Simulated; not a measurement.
# FeSi (Pm-3m): from the listed cell to zero pressure

Where does the pressure of FeSi (Pm-3m) vanish?

Program: an electronic-structure code. Level of theory: DFT PBEsol, scalar-relativistic, plane waves, PAW. These are calculated values, not measurements.

## Step 1: The structure to begin with

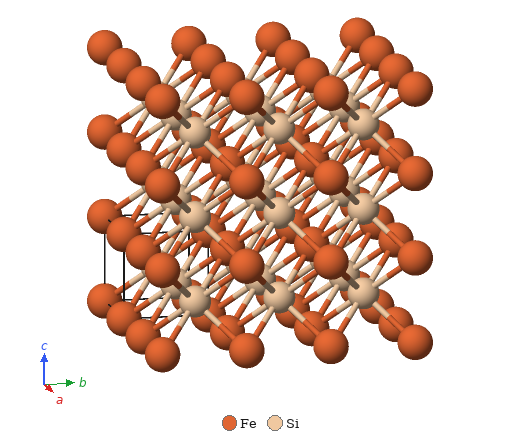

The starting structure, seen slightly off an axis (iron orange, silicon light orange). 3×3×3 cells are drawn. Atoms on the faces are drawn again on the opposite ones.

As a file:

```cif
data_structure
_symmetry_space_group_name_H-M 'Pm-3m'
_symmetry_Int_Tables_number 221
_cell_length_a 2.7472
_cell_length_b 2.7472
_cell_length_c 2.7472
_cell_angle_alpha 90.000
_cell_angle_beta 90.000
_cell_angle_gamma 90.000
_cell_volume 20.73
loop_
_atom_site_label
_atom_site_type_symbol
_atom_site_symmetry_multiplicity
_atom_site_Wyckoff_symbol
_atom_site_fract_x
_atom_site_fract_y
_atom_site_fract_z
_atom_site_occupancy
Fe1 Fe 1 a 0.00000 0.00000 0.00000 1
Si1 Si 1 b 0.50000 0.50000 0.50000 1
```

Starting moments: Fe 2.50 μB.

## Step 2: First run, at the start cell

File input.yaml:

```yaml
crystal:
  lattice:
    - [2.74717146, 0.0, 0.0]
    - [0.0, 2.74717146, 0.0]
    - [0.0, 0.0, 2.74717146]
  atoms:
    - { symbol: Fe, position: [0.0, 0.0, 0.0], spin: 2.5 }
    - { symbol: Si, position: [0.5, 0.5, 0.5] }
basis:
  ecutwfc: 420
  ecutrho_ratio: 4
kpoints:
  mp_grid: { grid: [16, 16, 16] }
hamiltonian:
  xc: pbesol
scf:
  occupations: { method: gaussian, width: 0.05 }
output:
  forces: true
  stress: true
  eigenvalues: true
  populations: true
magnetization:
  spin_polarized: true
```

On the command line:

```
dft run input.yaml --threads 1 --pin off --max-ram 2560MiB --backend cpu --events-out ev --progress --plain --runs-dir out
```

Output:

```text
Warning: RAYON_NUM_THREADS=1 ignored (pool sized by the plan → 1); use --threads N
Engine: dft, aarch64-unknown-linux-gnu
Pseudopotentials: kind: paw
Pseudopotential: Fe, paw, valence charge 16, recommended cutoff 420 eV (normal), Fe.paw
Pseudopotential: Si, paw, valence charge 4, recommended cutoff 420 eV (normal), Si.paw
Functional definition: PBEsol
  exchange = pbesol_x
  correlation = pbesol_c
Crystal: 2 atoms, lattice volume = 20.733 Å³
Basis set: ecut = 420 eV, 437 PW (Γ), exchange–correlation on 40×40×40 points (8 copies of the dense FFT grid, shifted against one another)
Bands: 16, of which v1, the nominal top of the filled ones, is band 10 counted from 1 (9 counted from 0)
Symmetry: 48 space group operations
Space group: Pm-3m (ITA 221), of the structure as read, at distance tolerance 2.7e-5 Å
Magnetic group: BNS 221.92 (UNI 1594), of the structure as read, at distance tolerance 2.7e-5 Å
k-points: 165 of 4096
Non-local potential: Fe, projectors of the file, l = 0: 3, l = 1: 2, l = 2: 3, l = 3: 1
Non-local potential: Si, projectors of the file, l = 0: 2, l = 1: 2, l = 2: 2
PAW form: soft (Blöchl's): semilocal exchange-correlation on the pseudo side does not see the compensation charge
PAW frozen core: Fe, regenerated for the run's functional, and the local potential with it (the file was generated under x = pbe(κ = 0.804, μ = 0.2195149727645171), c = pbe(β = 0.06672455060314922))
PAW frozen core: Si, regenerated for the run's functional, and the local potential with it (the file was generated under x = pbe(κ = 0.804, μ = 0.2195149727645171), c = pbe(β = 0.06672455060314922))
PAW one-centre angular grid: Fe, 590 points (default); XC on 64 Gauss nodes
PAW one-centre angular grid: Si, 110 points (default); XC on 64 Gauss nodes
Initial density: superposition of atomic densities (chi_scale 0.1, normalization cell)
Starting moments: Σ|m| = 2.5 μB on 1 of 2 sites
Initial wavefunctions: pseudopotential atomic-orbital guess
Functional: x = pbesol(κ = 0.804, μ = 0.12345679012345678), c = pbesol(β = 0.046)
SCF iter   1: F=—  HF=-5072.171360 eV  |F-HF|=—  |Δ(HF+E_count)|=         —  Δρ=2.72e-1 (↑2.72e-1 ↓1.28e-1)  dr2=3.59e0  dr2_m=7.31e0  M=0.060 μB ∫|m|=0.166 μB  β_m=0.30  ethr=3.10e-3  ⟨swp⟩=4.5  Hψ=24727  notcnv=0
Mixer restart at iter 1: flushing history
preconditioner: auto → none  [metal: Δε(μ)=0.011 eV  Ē_g=10.618 eV  σ=0.050 eV  W_gap=0.13  n_scr=6 (ndim 8)  ℏωp=28.3 eV  f_vac=0.000  D(μ)=0.44/eV (n_scr^D=0)  sad-step TF]
SCF iter   2: F=—  HF=-5070.302393 eV  |F-HF|=—  |Δ(HF+E_count)|=    1.87e0  Δρ=1.49e-1 (↑1.49e-1 ↓1.39e-1)  dr2=2.13e-1  dr2_m=3.87e0  M=0.014 μB ∫|m|=0.109 μB  β_m=0.53  ethr=3.10e-3  ⟨swp⟩=3.2  Hψ=12385  notcnv=0  defer=535
SCF iter   3: F=—  HF=-5072.491629 eV  |F-HF|=—  |Δ(HF+E_count)|=    2.19e0  Δρ=1.22e-1 (↑1.22e-1 ↓3.92e-2)  dr2=3.86e0  dr2_m=3.73e-1  M=0.009 μB ∫|m|=0.058 μB  β_m=0.46  ethr=1.06e-3  ⟨swp⟩=3.5  Hψ=13362  notcnv=0  defer=536
SCF iter   4: F=—  HF=-5071.527283 eV  |F-HF|=—  |Δ(HF+E_count)|=   9.64e-1  Δρ=1.11e-2 (↑1.11e-2 ↓8.54e-3)  dr2=5.54e-2  dr2_m=8.96e-4  M=0.001 μB ∫|m|=0.020 μB  β_m=0.67  ethr=1.06e-3  ⟨swp⟩=3.0  Hψ=13837  notcnv=0  defer=548
SCF iter   5: F=—  HF=-5071.591449 eV  |F-HF|=—  |Δ(HF+E_count)|=   6.42e-2  Δρ=1.14e-2 (↑9.12e-3 ↓1.14e-2)  dr2=7.19e-2  dr2_m=2.65e-4  M=0.002 μB ∫|m|=0.012 μB  β_m=0.83  ethr=2.77e-4  ⟨swp⟩=3.0  Hψ=9869  notcnv=0  defer=499
SCF iter   6: F=—  HF=-5071.607166 eV  |F-HF|=—  |Δ(HF+E_count)|=   1.57e-2  Δρ=3.76e-4 (↑2.27e-4 ↓3.76e-4)  dr2=2.08e-5  dr2_m=9.16e-6  M=0.001 μB ∫|m|=0.002 μB  β_m=0.78  ethr=2.77e-4  ⟨swp⟩=2.5  Hψ=8390  notcnv=0  defer=499
SCF iter   7: F=—  HF=-5071.607293 eV  |F-HF|=—  |Δ(HF+E_count)|=   1.27e-4  Δρ=2.75e-4 (↑2.75e-4 ↓8.59e-5)  dr2=5.58e-6  dr2_m=4.51e-6  M=0.000 μB ∫|m|=0.001 μB  β_m=0.80  ethr=1.04e-7  ⟨swp⟩=2.2  Hψ=10886  notcnv=0  defer=490
SCF iter   8: F=—  HF=-5071.607294 eV  |F-HF|=—  |Δ(HF+E_count)|=   6.68e-7  Δρ=7.40e-5 (↑3.30e-5 ↓7.40e-5)  dr2=2.84e-7  dr2_m=5.28e-7  M=0.000 μB ∫|m|=0.001 μB  β_m=0.90  ethr=2.79e-8  ⟨swp⟩=2.9  Hψ=8520  notcnv=0  defer=490
SCF iter   9: F=—  HF=-5071.607294 eV  |F-HF|=—  |Δ(HF+E_count)|=   2.44e-8  Δρ=2.74e-5 (↑2.74e-5 ↓2.12e-5)  dr2=5.09e-7  dr2_m=3.02e-9  M=0.000 μB ∫|m|=0.000 μB  β_m=0.95  ethr=1.42e-9  ⟨swp⟩=2.2  Hψ=8268  notcnv=0  defer=490
SCF iter  10: F=—  HF=-5071.607294 eV  |F-HF|=—  |Δ(HF+E_count)|=   1.38e-7  Δρ=9.92e-6 (↑9.92e-6 ↓5.03e-6)  dr2=4.20e-8  dr2_m=1.32e-9  M=0.000 μB ∫|m|=0.000 μB  β_m=0.95  ethr=1.42e-9  ⟨swp⟩=2.0  Hψ=6417  notcnv=0  defer=490
SCF iter  11: F=—  HF=-5071.607294 eV  |F-HF|=—  |Δ(HF+E_count)|=   3.51e-9  Δρ=1.75e-6 (↑1.75e-6 ↓9.03e-7)  dr2=1.38e-9  dr2_m=4.11e-11  M=0.000 μB ∫|m|=0.000 μB  β_m=0.98  ethr=2.10e-10  ⟨swp⟩=2.0  Hψ=6265  notcnv=0  defer=490
SCF iter  12: F=-5071.607294 eV  HF=-5071.607294 eV  |F-HF|=1.82e-12  |Δ(HF+E_count)|=  1.56e-10  Δρ=1.99e-8 (↑1.99e-8 ↓1.70e-8)  dr2=1.48e-13  dr2_m=1.04e-14  M=0.000 μB ∫|m|=0.000 μB  ethr=6.91e-12  ⟨swp⟩=6.2  Hψ=19419  notcnv=0
SCF 1 converged in 12 iterations: F = -5071.607294 eV  dr2 = 1.48e-13
WARN: the starting moments were not kept: the SCF closed with an absolute magnetisation of 8.7e-8 μB, where they sum to 2.5 μB in size (1 site). That is at most 0.1 of that sum. Measured as dr2_m measures the in/out step, that magnetisation stands 1.1e-14 eV from none, at or under the dr2_threshold of 1.0e-7 eV: it is no larger than a step whose dr2_m would equal this threshold. The system may hold no moment; this SCF shows only that its start led to no more than that. To try another start: raise the starting moments (crystal.atoms[].spin, magnetization.per_species, magnetization.initial_magnetization, or on a non-collinear deck that types none of these the spinor_matrix: blocks that start its atoms; where the total moment is fixed, keep their sum and leave initial_magnetization as it is; typed ones take the place of any that the run laid by itself, positive ones on a crystal's lanthanoids without a Hubbard term where scf.initial_density.shell_occupations: [] is typed) or, if the notice of its spin-set hold's release reads "site moments contracting" or "site moments show no strong build", lengthen the hold (scf.mixing.spin_hold: { on: { confirm: 4 } }). Each may lead to a state that holds a moment. A second SCF, from the converged charge density, with the starting moments and any scf.initial_density.shell_occupations laid on it anew, would have followed, and was not run: the deck does not ask for one (magnetization.retry_lost_moments is false, the default). To let it run, set magnetization.retry_lost_moments: true and run the deck again, where that key's refused combinations let it; where memory then withholds it, that run's warning says so.
SCF converged after 12 iterations
Magnetization: 0.0000 μB (10.0000 up, 10.0000 down)
Absolute magnetization: 0.0000 μB (∫|ρ↑−ρ↓|, with the PAW one-centre terms)
Spin contamination: 0.0000 ħ² per cell (⟨S²⟩ above its minimum at these occupations)
Per-site moments (μB) at R_I (Å): [(6.564156765425547e-8, 0.9813871125760293), (-1.90391958010755e-9, 0.9813871125760293)]
Free energy (F): -5071.607294 eV
Harris-Foulkes:  -5071.607294 eV  (|F-HF|=1.82e-12)
Internal energy: -5071.606700 eV  (E = F + TS)
E sigma→0 (E₀):  -5071.606997 eV
Entropy (-TS):   -0.000594 eV (-0.297 meV/atom)
Fermi energy:    18.463672 eV
--- Per-component energies (eV) ---
  E_band       = -175.507519
  E_kinetic    = 406.652259
  E_local      = -2514.646761  (includes V_loc(G=0)·N_el)
  E_nonlocal   = 238.866866
  E_hartree    = 1098.321849
  E_xc         = -177.215813
  E_vxc        = -205.481651  (∫ρ·V_xc dr)
  E_paw        = -1832.176837  (= ΣΔE_a)
  E_vpaw       = -297.542750  (= ΣTr[D̂ρ^β])
  E_aug_tail   = 0.000798  (compensation charges beyond the density's cutoff)
  E_ewald      = -2291.619824
  E_core_change = 0.210762  (= ΣΔE_core)
  E_smearing   = -0.000594  (= −TS)
  E_closure    = 0.000000  (closes the sum)
  Σ components = -5071.607294   (vs F -5071.607294, Δ=0.00e0)
--- Forces (eV/Å), atoms counted from 1 ---
  atom   1  Fe    -0.00000000     0.00000000     0.00000000
  atom   2  Si     0.00000000    -0.00000000     0.00000000
  max |Σ_I F_I| component: 5.01e-31 eV/Å
--- Stress (GPa, compression-positive) ---
       -4.221892       0.000000       0.000000
        0.000000      -4.221892       0.000000
        0.000000       0.000000      -4.221892
  P = ⅓ Tr σ = -4.2219 GPa (-42.219 kbar)
--- Band table (eV; the first three rows and the last of 330) ---
  k-point 0 ↑: bands = ["-68.4221", "-34.6187", "-34.6187", "-34.6187", "4.0648", "14.5295", "14.5295", "17.6191", "17.6191", "17.6191", "21.7555", "21.7555", "21.7555", "26.5869", "26.5869", "31.8395"]
  k-point 1 ↑: bands = ["-68.4217", "-34.6229", "-34.6183", "-34.6183", "4.1436", "14.4851", "14.5607", "17.5267", "17.5267", "17.6264", "21.3000", "21.9115", "21.9115", "26.5381", "27.0370", "32.0844"]
  k-point 2 ↑: bands = ["-68.4207", "-34.6349", "-34.6173", "-34.6173", "4.3783", "14.3155", "14.6511", "17.2895", "17.2895", "17.6471", "20.3713", "22.3399", "22.3399", "26.3936", "27.9272", "32.8646"]
  k-point 164 ↓: bands = ["-68.3944", "-34.7030", "-34.7030", "-34.7030", "12.3486", "12.3486", "12.3486", "17.0616", "18.5278", "18.5278", "20.0614", "20.0614", "20.0614", "22.9845", "22.9845", "22.9845"]
--- Löwdin populations: 2 sites ---
  site symbol       q [e]    m [muB]
     0     Fe     15.8444     0.0000
     1     Si      3.8731    -0.0000
  spilling = 0.014123 (of n_electrons = 20.000000)
```

It took 9.5 s on 1 thread of Arm Neoverse V2, shared host; peak memory 0.38 GiB.

Result: volume 10.366 Å³/atom, pressure -4.22 GPa, metallic, no moment left.

## Step 3: Volume adjusted, run 2

Changes to input.yaml since step 2:

```diff
@@ -2,7 +2,7 @@
   lattice:
-    - [2.74717146, 0.0, 0.0]
-    - [0.0, 2.74717146, 0.0]
-    - [0.0, 0.0, 2.74717146]
+    - [2.7211518825, 0.0, 0.0]
+    - [0.0, 2.7211518825, 0.0]
+    - [0.0, 0.0, 2.7211518825]
   atoms:
-    - { symbol: Fe, position: [0.0, 0.0, 0.0], spin: 2.5 }
+    - { symbol: Fe, position: [0.0, 0.0, 0.0], spin: 0.05 }
     - { symbol: Si, position: [0.5, 0.5, 0.5] }
```

On the command line:

```
dft run input.yaml --threads 1 --pin off --max-ram 2560MiB --backend cpu --events-out ev --progress --plain --runs-dir out
```

Output:

```text
Warning: RAYON_NUM_THREADS=1 ignored (pool sized by the plan → 1); use --threads N
[... 7 set-up lines as earlier in the session ...]
Crystal: 2 atoms, lattice volume = 20.149 Å³
Basis set: ecut = 420 eV, 389 PW (Γ), exchange–correlation on 40×40×40 points (8 copies of the dense FFT grid, shifted against one another)
Bands: 15, of which v1, the nominal top of the filled ones, is band 10 counted from 1 (9 counted from 0)
[... 2 set-up lines as earlier in the session ...]
Magnetic group: BNS 221.92 (UNI 1594), of the structure as read, at distance tolerance 2.7e-5 Å
k-points: 165 of 4096
[... 8 set-up lines as earlier in the session ...]
Starting moments: Σ|m| = 0.05 μB on 1 of 2 sites
[... 2 set-up lines as earlier in the session ...]
SCF iter   1: F=—  HF=-5071.115851 eV  |F-HF|=—  |Δ(HF+E_count)|=         —  Δρ=8.69e-2 (↑8.69e-2 ↓8.01e-2)  dr2=3.51e0  dr2_m=2.69e-3  M=0.002 μB ∫|m|=0.006 μB  β_m=0.30  ethr=3.10e-3  ⟨swp⟩=4.2  Hψ=23584  notcnv=0
Mixer restart at iter 1: flushing history
preconditioner: auto → none  [metal: Δε(μ)=0.020 eV  Ē_g=9.808 eV  σ=0.050 eV  W_gap=0.22  n_scr=6 (ndim 8)  ℏωp=28.7 eV  f_vac=0.000  D(μ)=0.44/eV (n_scr^D=0)  sad-step TF]
SCF iter   2: F=—  HF=-5069.710767 eV  |F-HF|=—  |Δ(HF+E_count)|=    1.41e0  Δρ=2.45e-2 (↑2.45e-2 ↓2.30e-2)  dr2=2.10e-1  dr2_m=1.58e-3  M=0.000 μB ∫|m|=0.003 μB  β_m=0.32  ethr=3.10e-3  ⟨swp⟩=3.4  Hψ=12120  notcnv=0  defer=310
SCF iter   3: F=—  HF=-5070.385160 eV  |F-HF|=—  |Δ(HF+E_count)|=   6.74e-1  Δρ=1.66e-2 (↑1.50e-2 ↓1.66e-2)  dr2=1.43e-1  dr2_m=7.28e-4  M=0.000 μB ∫|m|=0.002 μB  β_m=0.65  ethr=1.05e-3  ⟨swp⟩=2.0  Hψ=7256  notcnv=0  defer=317
SCF iter   4: F=—  HF=-5071.515053 eV  |F-HF|=—  |Δ(HF+E_count)|=    1.13e0  Δρ=1.07e-2 (↑1.00e-2 ↓1.07e-2)  dr2=8.60e-2  dr2_m=2.11e-5  M=0.000 μB ∫|m|=0.001 μB  β_m=0.82  ethr=7.13e-4  ⟨swp⟩=3.4  Hψ=10311  notcnv=0  defer=314
SCF iter   5: F=—  HF=-5071.608982 eV  |F-HF|=—  |Δ(HF+E_count)|=   9.39e-2  Δρ=7.53e-4 (↑7.53e-4 ↓6.16e-4)  dr2=1.59e-4  dr2_m=1.20e-6  M=0.000 μB ∫|m|=0.001 μB  β_m=0.91  ethr=4.30e-4  ⟨swp⟩=2.7  Hψ=10098  notcnv=0  defer=264
SCF iter   6: F=—  HF=-5071.609526 eV  |F-HF|=—  |Δ(HF+E_count)|=   5.44e-4  Δρ=4.24e-4 (↑4.24e-4 ↓3.66e-4)  dr2=5.35e-5  dr2_m=2.36e-7  M=0.000 μB ∫|m|=0.000 μB  β_m=0.95  ethr=7.95e-7  ⟨swp⟩=2.0  Hψ=8281  notcnv=0  defer=264
SCF iter   7: F=—  HF=-5071.609537 eV  |F-HF|=—  |Δ(HF+E_count)|=   1.12e-5  Δρ=1.43e-4 (↑1.43e-4 ↓1.25e-4)  dr2=1.51e-5  dr2_m=1.86e-8  M=0.000 μB ∫|m|=0.000 μB  β_m=0.94  ethr=2.68e-7  ⟨swp⟩=2.0  Hψ=6684  notcnv=0  defer=264
SCF iter   8: F=—  HF=-5071.609539 eV  |F-HF|=—  |Δ(HF+E_count)|=   1.54e-6  Δρ=1.11e-4 (↑9.86e-5 ↓1.11e-4)  dr2=8.14e-6  dr2_m=7.76e-9  M=0.000 μB ∫|m|=0.000 μB  β_m=0.87  ethr=7.53e-8  ⟨swp⟩=2.0  Hψ=6969  notcnv=0  defer=264
SCF iter   9: F=—  HF=-5071.609539 eV  |F-HF|=—  |Δ(HF+E_count)|=   5.33e-7  Δρ=2.32e-5 (↑1.66e-5 ↓2.32e-5)  dr2=3.18e-7  dr2_m=2.14e-9  M=0.000 μB ∫|m|=0.000 μB  β_m=0.94  ethr=4.07e-8  ⟨swp⟩=2.1  Hψ=5737  notcnv=0  defer=264
SCF iter  10: F=—  HF=-5071.609540 eV  |F-HF|=—  |Δ(HF+E_count)|=   1.58e-7  Δρ=5.17e-6 (↑2.60e-6 ↓5.17e-6)  dr2=1.14e-8  dr2_m=3.29e-10  M=0.000 μB ∫|m|=0.000 μB  β_m=0.97  ethr=1.59e-9  ⟨swp⟩=2.1  Hψ=6240  notcnv=0  defer=264
SCF iter  11: F=—  HF=-5071.609540 eV  |F-HF|=—  |Δ(HF+E_count)|=   1.56e-8  Δρ=1.47e-6 (↑1.47e-6 ↓8.52e-7)  dr2=9.16e-10  dr2_m=1.84e-11  M=0.000 μB ∫|m|=0.000 μB  β_m=0.98  ethr=5.72e-11  ⟨swp⟩=2.2  Hψ=7249  notcnv=0  defer=264
SCF iter  12: F=-5071.609540 eV  HF=-5071.609540 eV  |F-HF|=4.09e-11  |Δ(HF+E_count)|=  3.46e-11  Δρ=3.18e-7 (↑1.36e-7 ↓3.18e-7)  dr2=4.08e-11  dr2_m=1.62e-12  M=0.000 μB ∫|m|=0.000 μB  ethr=4.58e-12  ⟨swp⟩=5.0  Hψ=15231  notcnv=0
SCF 1 converged in 12 iterations: F = -5071.609540 eV  dr2 = 4.08e-11
WARN: the starting moments were not kept: the SCF closed with an absolute magnetisation of 2.2e-6 μB, where they sum to 0.05 μB in size (1 site). That is at most 0.1 of that sum. Measured as dr2_m measures the in/out step, that magnetisation stands 5.3e-12 eV from none, at or under the dr2_threshold of 1.0e-7 eV: it is no larger than a step whose dr2_m would equal this threshold. The system may hold no moment; this SCF shows only that its start led to no more than that. To try another start: raise the starting moments (crystal.atoms[].spin, magnetization.per_species, magnetization.initial_magnetization, or on a non-collinear deck that types none of these the spinor_matrix: blocks that start its atoms; where the total moment is fixed, keep their sum and leave initial_magnetization as it is; typed ones take the place of any that the run laid by itself, positive ones on a crystal's lanthanoids without a Hubbard term where scf.initial_density.shell_occupations: [] is typed) or, if the notice of its spin-set hold's release reads "site moments contracting" or "site moments show no strong build", lengthen the hold (scf.mixing.spin_hold: { on: { confirm: 4 } }). Each may lead to a state that holds a moment. A second SCF, from the converged charge density, with the starting moments and any scf.initial_density.shell_occupations laid on it anew, would have followed, and was not run: the deck does not ask for one (magnetization.retry_lost_moments is false, the default). To let it run, set magnetization.retry_lost_moments: true and run the deck again, where that key's refused combinations let it; where memory then withholds it, that run's warning says so.
SCF converged after 12 iterations
Magnetization: 0.0000 μB (10.0000 up, 10.0000 down)
Absolute magnetization: 0.0000 μB (∫|ρ↑−ρ↓|, with the PAW one-centre terms)
Spin contamination: 0.0000 ħ² per cell (⟨S²⟩ above its minimum at these occupations)
Per-site moments (μB) at R_I (Å): [(1.5387501155764e-6, 0.9720919963428498), (-2.6959347624010264e-7, 0.9720919963428498)]
Free energy (F): -5071.609540 eV
Harris-Foulkes:  -5071.609540 eV  (|F-HF|=4.09e-11)
Internal energy: -5071.608695 eV  (E = F + TS)
E sigma→0 (E₀):  -5071.609117 eV
Entropy (-TS):   -0.000845 eV (-0.422 meV/atom)
Fermi energy:    19.100960 eV
--- Per-component energies (eV) ---
  E_band       = -164.851097
  E_kinetic    = 408.689598
  E_local      = -2482.778057  (includes V_loc(G=0)·N_el)
  E_nonlocal   = 238.694311
  E_hartree    = 1087.255509
  E_xc         = -177.930385
  E_vxc        = -206.419766  (∫ρ·V_xc dr)
  E_paw        = -1832.219137  (= ΣΔE_a)
  E_vpaw       = -297.548715  (= ΣTr[D̂ρ^β])
  E_aug_tail   = 0.000932  (compensation charges beyond the density's cutoff)
  E_ewald      = -2313.532228
  E_core_change = 0.210762  (= ΣΔE_core)
  E_smearing   = -0.000845  (= −TS)
  E_closure    = -0.000000  (closes the sum)
  Σ components = -5071.609540   (vs F -5071.609540, Δ=0.00e0)
--- Forces (eV/Å), atoms counted from 1 ---
  atom   1  Fe    -0.00000000     0.00000000    -0.00000000
  atom   2  Si     0.00000000     0.00000000    -0.00000000
  max |Σ_I F_I| component: 8.71e-31 eV/Å
--- Stress (GPa, compression-positive) ---
        3.005564      -0.000000       0.000000
        0.000000       3.005564       0.000000
        0.000000       0.000000       3.005564
  P = ⅓ Tr σ = 3.0056 GPa (30.056 kbar)
--- Band table (eV; the first three rows and the last of 330) ---
  k-point 0 ↑: bands = ["-67.8409", "-34.0368", "-34.0368", "-34.0368", "4.4324", "14.9755", "14.9755", "18.2040", "18.2040", "18.2040", "22.4741", "22.4741", "22.4741", "27.2995", "27.2995"]
  k-point 1 ↑: bands = ["-67.8405", "-34.0416", "-34.0364", "-34.0364", "4.5128", "14.9318", "15.0080", "18.1085", "18.1085", "18.2116", "22.0111", "22.6334", "22.6334", "27.2456", "27.7602"]
  k-point 2 ↑: bands = ["-67.8393", "-34.0550", "-34.0353", "-34.0353", "4.7528", "14.7652", "15.1022", "17.8633", "17.8633", "18.2334", "21.0684", "23.0720", "23.0720", "27.0875", "28.6833"]
  k-point 164 ↓: bands = ["-67.8091", "-34.1307", "-34.1307", "-34.1307", "12.7707", "12.7707", "12.7707", "17.8635", "19.1565", "19.1565", "20.6614", "20.6614", "20.6614", "23.7584", "23.7584"]
--- Löwdin populations: 2 sites ---
  site symbol       q [e]    m [muB]
     0     Fe     15.8623     0.0000
     1     Si      3.8504    -0.0000
  spilling = 0.014364 (of n_electrons = 20.000000)
```

It took 8.6 s on 1 thread of Arm Neoverse V2, shared host; peak memory 0.38 GiB.

This gives: volume 10.075 Å³/atom, pressure 3.01 GPa, a metal on this mesh, no moment left.

(Part 1 of 2 ends here.)
